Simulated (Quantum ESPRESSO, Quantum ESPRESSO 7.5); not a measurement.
# Complex bands of CaF2 (fluorite type) under compression and tension

Wanted: energy, gap and decay constants of CaF2 (fluorite type) over a range of lattice constants.

Calculated with Quantum ESPRESSO 7.5; plane-wave DFT, PBE, GBRV ultrasoft pseudopotentials.

## Step 1: The structure

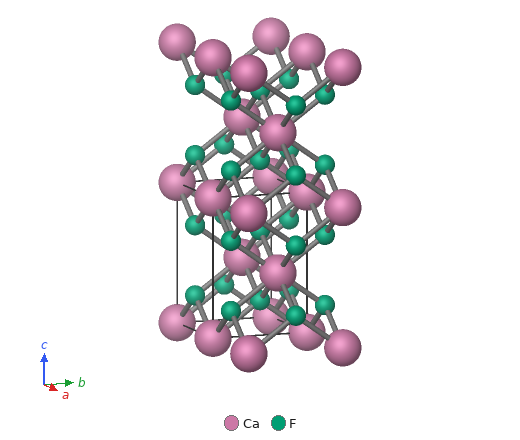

The starting structure, seen from the side, with the c axis up (calcium pink, fluorine teal). 2×1×2 cells are drawn. Some periodic images of atoms are drawn too.

## Step 2: Self-consistent run, a = 5.17 Å

pwcond needs a cell whose third axis lies along the current and stands perpendicular to the other two.

File a0.scf.in:

```
&control
  prefix = 'a0.scf'
  outdir = './out'
  pseudo_dir = './pseudo'
  calculation = 'scf'
  tprnfor = .true.
/
&system
  ibrav = 0
  nat = 6
  ntyp = 2
  ecutwfc = 40
  ecutrho = 200
  occupations = 'fixed'
  nbnd = 28
/
&electrons
  conv_thr = 1e-09
  mixing_beta = 0.6
  electron_maxstep = 120
/
ATOMIC_SPECIES
  Ca  40.0780  ca_pbe_v1.uspp.F.UPF
  F   18.9984  f_pbe_v1.4.uspp.F.UPF
CELL_PARAMETERS angstrom
  3.65574205873445 0.00000000000000 0.00000000000000
  0.00000000000000 3.65574205873445 0.00000000000000
  0.00000000000000 0.00000000000000 5.17000000000000
ATOMIC_POSITIONS crystal
  Ca  0.000000000000 0.000000000000 0.000000000000
  F   0.500000000000 0.000000000000 0.250000000000
  F   0.000000000000 0.500000000000 0.250000000000
  Ca  0.500000000000 0.500000000000 0.500000000000
  F   0.500000000000 0.000000000000 0.750000000000
  F   0.000000000000 0.500000000000 0.750000000000
K_POINTS automatic
  6 6 6 0 0 0
```

Command:

```console
$ OMP_NUM_THREADS=1 mpirun -n 4 pw.x -nk 4 -in a0.scf.in > a0.scf.out
```

Output:

```text
Program PWSCF v.7.5 starts
[citation notice left out]

     Parallel version (MPI & OpenMP), running on       4 processor cores
     Number of MPI processes:                 4
     Threads/MPI process:                     1

     MPI processes distributed on     1 nodes
[...]
Current dimensions of program PWSCF are:
     Max number of different atomic species (ntypx) = 10
     Max number of k-points (npk) =  40000
     Max angular momentum in pseudopotentials (lmaxx) =  4
     Found identity + ( -0.5000 -0.5000 -0.5000) symmetry
     This is a supercell, fractional translations are disabled
     Message from routine setup:
     using ibrav=0 with symmetry is DISCOURAGED, use correct ibrav instead

     K-points division:     npool     =       4
     Subspace diagonalization in iterative solution of the eigenvalue problem:
     a serial algorithm will be used

     G-vector sticks info
     --------------------
     sticks:   dense  smooth     PW     G-vecs:    dense   smooth      PW
     Sum         757     601    185                22207    15815    2725

     Using Slab Decomposition

     bravais-lattice index     =            0
     lattice parameter (alat)  =       6.9084  a.u.
     unit-cell volume          =     466.2708 (a.u.)^3
     number of atoms/cell      =            6
     number of atomic types    =            2
     number of electrons       =        48.00
     number of Kohn-Sham states=           28
     kinetic-energy cutoff     =      40.0000  Ry
     charge density cutoff     =     200.0000  Ry
     scf convergence threshold =      1.0E-09
     mixing beta               =       0.6000
     number of iterations used =            8  plain     mixing
     Exchange-correlation=  SLA  PW   PBX  PBC
                           (   1   4   3   4   0   0   0)

     celldm(1)=   6.908351  celldm(2)=   0.000000  celldm(3)=   0.000000
     celldm(4)=   0.000000  celldm(5)=   0.000000  celldm(6)=   0.000000

     crystal axes: (cart. coord. in units of alat)
               a(1) = (   1.000000   0.000000   0.000000 )
               a(2) = (   0.000000   1.000000   0.000000 )
               a(3) = (   0.000000   0.000000   1.414214 )

     reciprocal axes: (cart. coord. in units 2 pi/alat)
               b(1) = (  1.000000  0.000000  0.000000 )
               b(2) = (  0.000000  1.000000  0.000000 )
               b(3) = (  0.000000  0.000000  0.707107 )

     PseudoPot. # 1 for Ca read from file:
     ./pseudo/ca_pbe_v1.uspp.F.UPF
     Pseudo is Ultrasoft + core correction, Zval = 10.0
     Generated by new atomic code, or converted to UPF format
     Using radial grid of  845 points,  6 beta functions with:
                l(1) =   0
                l(2) =   0
                l(3) =   1
                l(4) =   1
                l(5) =   2
                l(6) =   2
     Q(r) pseudized with  8 coefficients,  rinner =    1.500   1.500   1.500
                                                       1.500   1.500

     PseudoPot. # 2 for F  read from file:
     ./pseudo/f_pbe_v1.4.uspp.F.UPF
     Pseudo is Ultrasoft, Zval =  7.0
     Generated by new atomic code, or converted to UPF format
     Using radial grid of  799 points,  4 beta functions with:
                l(1) =   0
                l(2) =   0
                l(3) =   1
                l(4) =   1
     Q(r) pseudized with  8 coefficients,  rinner =    0.950   0.950   0.950

     atomic species   valence    mass     pseudopotential
     Ca               10.00    40.07800     Ca( 1.00)
     F                 7.00    18.99840     F ( 1.00)

     16 Sym. Ops., with inversion, found

   Cartesian axes

     site n.     atom                  positions (alat units)
         1        Ca     tau(   1) = (   0.0000000   0.0000000   0.0000000  )
         2        F      tau(   2) = (   0.5000000   0.0000000   0.3535534  )
         3        F      tau(   3) = (   0.0000000   0.5000000   0.3535534  )
         4        Ca     tau(   4) = (   0.5000000   0.5000000   0.7071068  )
         5        F      tau(   5) = (   0.5000000   0.0000000   1.0606602  )
         6        F      tau(   6) = (   0.0000000   0.5000000   1.0606602  )

     number of k points=    40
                       cart. coord. in units 2pi/alat
        k(    1) = (   0.0000000   0.0000000   0.0000000), wk =   0.0092593
        k(    2) = (   0.0000000   0.0000000   0.1178511), wk =   0.0185185
        k(    3) = (   0.0000000   0.0000000   0.2357023), wk =   0.0185185
        k(    4) = (   0.0000000   0.0000000  -0.3535534), wk =   0.0092593
        k(    5) = (   0.0000000   0.1666667   0.0000000), wk =   0.0370370
        k(    6) = (   0.0000000   0.1666667   0.1178511), wk =   0.0740741
        k(    7) = (   0.0000000   0.1666667   0.2357023), wk =   0.0740741
        k(    8) = (   0.0000000   0.1666667  -0.3535534), wk =   0.0370370
        k(    9) = (   0.0000000   0.3333333   0.0000000), wk =   0.0370370
        k(   10) = (   0.0000000   0.3333333   0.1178511), wk =   0.0740741
[...]
k(   40) = (  -0.5000000  -0.5000000  -0.3535534), wk =   0.0092593

     Dense  grid:    22207 G-vectors     FFT dimensions: (  32,  32,  45)

     Smooth grid:    15815 G-vectors     FFT dimensions: (  27,  27,  40)

     Estimated max dynamical RAM per process >      43.51 MB

     Estimated total dynamical RAM >     157.79 MB

     Check: negative core charge=   -0.000001

     Initial potential from superposition of free atoms

     starting charge      47.9891, renormalised to      48.0000
     Starting wfcs are   36 randomized atomic wfcs

     total cpu time spent up to now is        0.7 secs

     per-process dynamical memory:    29.8 Mb

     Self-consistent Calculation

     iteration #  1     ecut=    40.00 Ry     beta= 0.60
     Davidson diagonalization with overlap
     ethr =  1.00E-02,  avg # of iterations =  2.0

     total cpu time spent up to now is        1.5 secs

     total energy              =    -345.10989230 Ry
     estimated scf accuracy    <       0.65700644 Ry

     iteration #  2     ecut=    40.00 Ry     beta= 0.60
[...]
total energy              =    -345.30786813 Ry
     estimated scf accuracy    <       0.25437968 Ry

     iteration #  3     ecut=    40.00 Ry     beta= 0.60
[...]
total energy              =    -345.35376191 Ry
     estimated scf accuracy    <       0.00549783 Ry

     iteration #  4     ecut=    40.00 Ry     beta= 0.60
[...]
total energy              =    -345.35446849 Ry
     estimated scf accuracy    <       0.00194604 Ry

     iteration #  5     ecut=    40.00 Ry     beta= 0.60
[...]
total energy              =    -345.35491901 Ry
     estimated scf accuracy    <       0.00001334 Ry

     iteration #  6     ecut=    40.00 Ry     beta= 0.60
[...]
total energy              =    -345.35492553 Ry
     estimated scf accuracy    <       0.00000044 Ry

     iteration #  7     ecut=    40.00 Ry     beta= 0.60
[...]
total energy              =    -345.35492546 Ry
     estimated scf accuracy    <       0.00000034 Ry

     iteration #  8     ecut=    40.00 Ry     beta= 0.60
[...]
total energy              =    -345.35492537 Ry
     estimated scf accuracy    <       0.00000070 Ry

     iteration #  9     ecut=    40.00 Ry     beta= 0.60
[...]
total energy              =    -345.35492547 Ry
     estimated scf accuracy    <       0.00000002 Ry

     iteration # 10     ecut=    40.00 Ry     beta= 0.60
[...]
End of self-consistent calculation

          k = 0.0000 0.0000 0.0000 (  1947 PWs)   bands (ev):

   -30.1731 -30.0630 -15.7433 -15.2250 -14.6490 -14.1921 -11.3021 -11.3021
   -11.0913 -11.0913 -11.0913 -10.1181   1.8259   2.4484   2.4484   2.4484
     3.2703   3.2703   4.6574   4.6574   4.8500   4.8500   4.8500   5.1296
    13.4634  13.7034  14.9100  14.9100

          k = 0.0000 0.0000 0.1179 (  1976 PWs)   bands (ev):

   -30.1657 -30.0704 -15.7133 -15.2657 -14.6201 -14.2246 -11.2882 -11.2882
   -11.1057 -11.1057 -11.0232 -10.1821   1.9945   2.4862   2.4862   2.6024
     3.1858   3.1858   4.5938   4.7040   4.7040   4.8586   4.8586   4.9130
    13.7294  13.8074  14.9053  14.9784

          k = 0.0000 0.0000 0.2357 (  1996 PWs)   bands (ev):

   -30.1457 -30.0907 -15.6286 -15.3716 -14.5400 -14.3118 -11.2501 -11.2501
   -11.1448 -11.1448 -10.8405 -10.3569   2.4715   2.5980   2.5980   2.9902
     2.9902   3.0377   3.9512   4.3589   4.7932   4.7932   4.8703   4.8703
    14.0793  14.3558  14.9367  15.1723

          k = 0.0000 0.0000-0.3536 (  1996 PWs)   bands (ev):

   -30.1183 -30.1183 -15.5053 -15.5053 -14.4277 -14.4277 -11.1977 -11.1977
   -11.1977 -11.1977 -10.5968 -10.5968   2.7749   2.7749   2.7749   2.7749
     3.1723   3.1723   3.6697   3.6697   4.8553   4.8553   4.8553   4.8553
    14.3922  14.3922  15.4554  15.4554

          k = 0.0000 0.1667 0.0000 (  1970 PWs)   bands (ev):

   -30.1589 -30.0634 -15.6294 -15.2984 -14.8309 -14.2626 -11.2829 -11.1303
   -11.1103 -11.1002 -10.9840 -10.2384   1.9995   2.5157   2.5796   2.6931
     3.1831   3.3322   4.4899   4.5403   4.6524   4.6853   4.8671   5.0746
    13.8553  13.9644  14.9439  15.0017

          k = 0.0000 0.1667 0.1179 (  1975 PWs)   bands (ev):

   -30.1525 -30.0698 -15.6118 -15.3258 -14.7937 -14.3014 -11.2708 -11.1265
   -11.1126 -11.1126 -10.9308 -10.2894   2.1565   2.6085   2.6085   2.7687
     3.1360   3.2440   4.4960   4.5463   4.6661   4.6987   4.6987   4.8731
    13.9520  14.1763  15.0004  15.0004

[...]
highest occupied, lowest unoccupied level (ev):     5.1296   13.4634

!    total energy              =    -345.35492548 Ry
     estimated scf accuracy    <          7.7E-10 Ry

     The total energy is the sum of the following terms:
     one-electron contribution =    -115.50906818 Ry
     hartree contribution      =      85.95292547 Ry
     xc contribution           =     -62.13383099 Ry
     ewald contribution        =    -253.66495178 Ry

     convergence has been achieved in  10 iterations

     Forces acting on atoms (cartesian axes, Ry/au):

     atom    1 type  1   force =     0.00000000    0.00000000    0.00000000
     atom    2 type  2   force =     0.00000000    0.00000000   -0.00000050
     atom    3 type  2   force =     0.00000000    0.00000000   -0.00000050
     atom    4 type  1   force =     0.00000000    0.00000000    0.00000000
     atom    5 type  2   force =     0.00000000    0.00000000    0.00000050
     atom    6 type  2   force =     0.00000000    0.00000000    0.00000050

     Total force =     0.000001     Total SCF correction =     0.000005
     SCF correction compared to forces is large: reduce conv_thr to get better values

[...]
=------------------------------------------------------------------------------=
   JOB DONE.
=------------------------------------------------------------------------------=
```

Elapsed: 10 s, on 4 MPI ranks of Arm Neoverse V1, shared host; peak memory 0.31 GiB.

Numbers from this step:

```
free energy                          : -4698.7931 eV
valence top, on the run's zero       : 5.130 eV
conduction bottom, on the run's zero : 13.46 eV
gap by band count                    : 8.334 eV
```

(Part 1 of 4 ends here.)

[Logs are printed without paths, hosts, clocks, repeated set-up lines and the standing remarks that a program may print on its own settings, such as how far it seeks lower states.]

[Hosts, paths, dates, database ids (printed as entryN), source tags and the programs' standing remarks are cut or masked in the printed files.]

[Maps of the electrostatic potential energy from the unnamed code leave out the sawtooth potential of an applied field or a dipole correction, so their vacuum need not be flat; planar profiles and work functions include it.]
